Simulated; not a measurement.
**CH$_{3}$AlCl$_{2}$O···H$_{2}$: density, localisation and related maps**

Input

```
crystal:
  periodic: [false, false, false]
  atoms:
    - { symbol: Al, position_ang: [-0.222498, 0.953043, 1.11315] }
    - { symbol: O, position_ang: [0.165866, -0.65232, 0.411141] }
    - { symbol: C, position_ang: [-0.463642, -1.408861, -0.592765] }
    - { symbol: Cl, position_ang: [-1.715531, 2.156232, 0.28085] }
    - { symbol: Cl, position_ang: [0.812743, 1.528804, 2.826443] }
    - { symbol: H, position_ang: [1.537597, 0.846562, -0.615784] }
    - { symbol: H, position_ang: [1.783379, 1.483182, -0.792746] }
    - { symbol: H, position_ang: [-1.211771, -0.833831, -1.171935] }
    - { symbol: H, position_ang: [0.292779, -1.788831, -1.303222] }
    - { symbol: H, position_ang: [-0.979022, -2.28398, -0.155132] }
basis:
  gaussian: { orbitals: def2-SVP }
hamiltonian:
  xc: b3lyp
  dispersion: d4
relax:
  f_tol: 0.03
  max_steps: 50
output:
  orbitals: {}
```

Run with:

```sh
dft run input.yaml --threads 2 --pin off --max-ram 3072MiB --backend cpu --events-out ev --progress --plain --runs-dir out
```

The fields are those of the run's last geometry, not of the input's.

Computed with an electronic-structure code, RKS B3LYP-D4/def2-SVP.

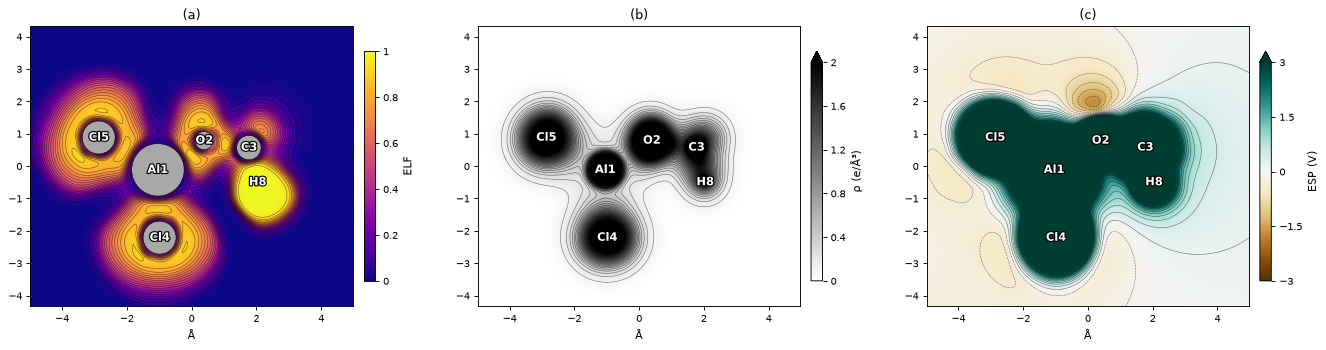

Figure 1. (a) ELF; (b) total electron density; (c) electrostatic potential on the plane of atoms Al1, O2 and C3. Grey discs cover the atomic cores in the ELF map.

Interpret the plot.

- The plane passes through Al, O, C, Cl and H nuclei.
- C–O (1.40 Å): ρ at the midpoint is about 2 e/Å³, with its minimum of 1.7 e/Å³ about 0.5 Å from C; the ELF peaks at about 0.90 between the atoms, as expected for a shared but strongly polarised pair.
- Al–O (1.68 Å): the density is about 0.83 e/Å³ at the midpoint; the ELF peaks at about 0.90 in the valence shell of O, 0.6 Å from its nucleus, and is about 0.30 at the midpoint.
- Al–Cl (2.09 Å): ρ at the midpoint is about 0.72 e/Å³; the ELF peaks at about 0.90 in the valence shell of Cl, 0.9 Å from its nucleus, and is about 0.80 at the midpoint.
- C–H (1.11 Å): ρ at the midpoint is about 1.9 e/Å³; the ELF climbs to about 1 towards the hydrogen, as it does in any bond to H: a covalent bond by its length.
- The ELF also peaks beside Cl4, Cl5 and O2, away from the bonds: lone-pair regions.
- Outside the dense part of the complex the potential is most negative (−1.7 V) near O2.

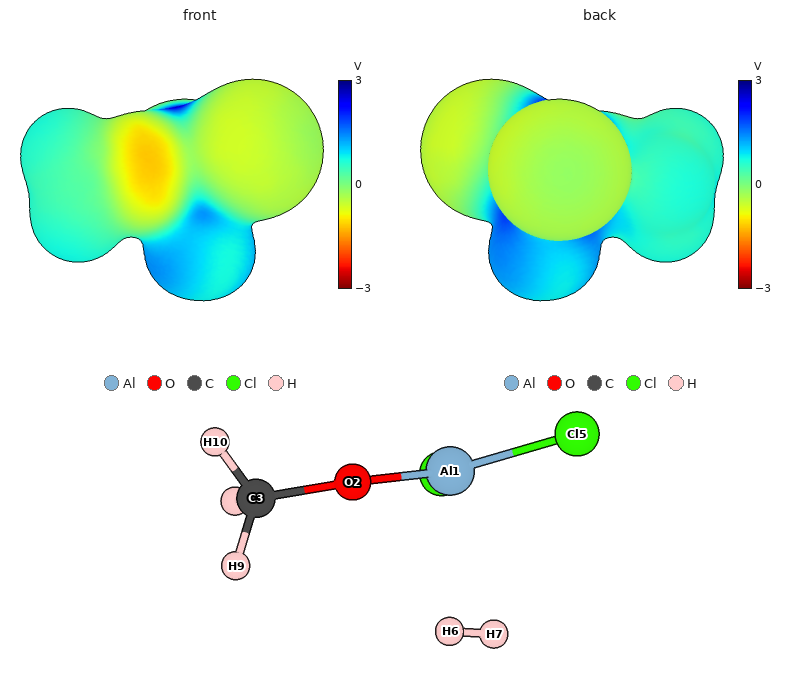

Figure 2. The electrostatic potential painted on the density surface at 0.002 e/bohr³, seen from the front and from behind; the colour scale runs from red (negative) to blue (positive). The bare structure is drawn below in the same view.

Describe the electrostatic potential map.

The most negative region (about −1.1 V, or −25 kcal/mol for a unit charge) lies over O2, the most positive (about +2.8 V, or +65 kcal/mol for a unit charge) over Al1. O2 is a likely acceptor of a hydrogen bond.

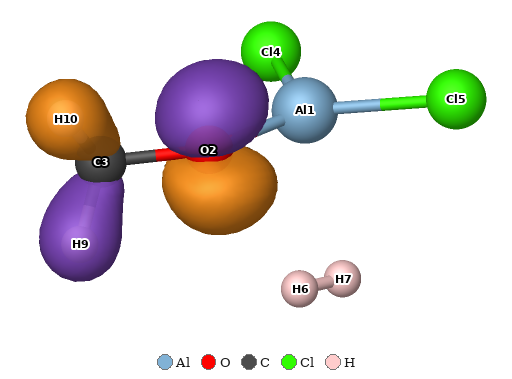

Figure 3. One frontier orbital at ±0.2 Å⁻³ᐟ² (orange and purple are the two phases), seen at a tilt.

Which orbital is it: HOMO or LUMO?

The HOMO, at −8.12 eV. By Hirshfeld shares it lies mainly on O2 (about 55 %), C3 (about 15 %), H9 (about 10 %) and H10 (about 5 %).

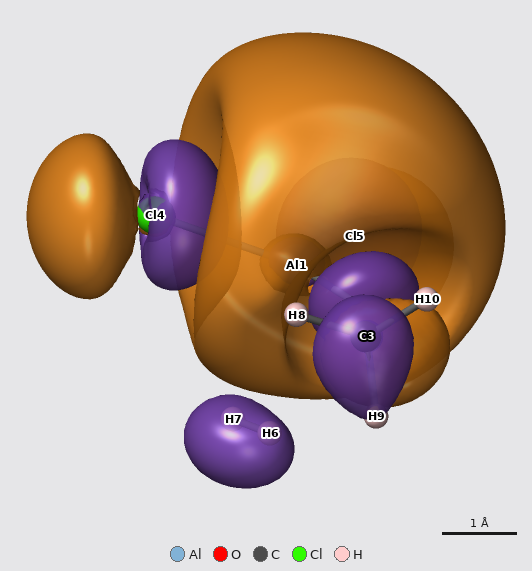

Figure 4. The LUMO at ±0.05 Å⁻³ᐟ² (orange and purple are the two phases), seen at an oblique angle.

What is the character of this orbital?

By Hirshfeld shares it lies mainly on Al1 (about 55 %), Cl4 (about 15 %), Cl5 (about 15 %) and O2 (about 10 %). Its energy is −0.37 eV.

Run time: the B3LYP-D4/def2-SVP relaxation behind this (10 atoms in its input) took 20 s on 2 threads of AMD EPYC 9R14 (Zen 4), with a peak memory of 0.26 GiB. The host was shared, and the program was a development build.
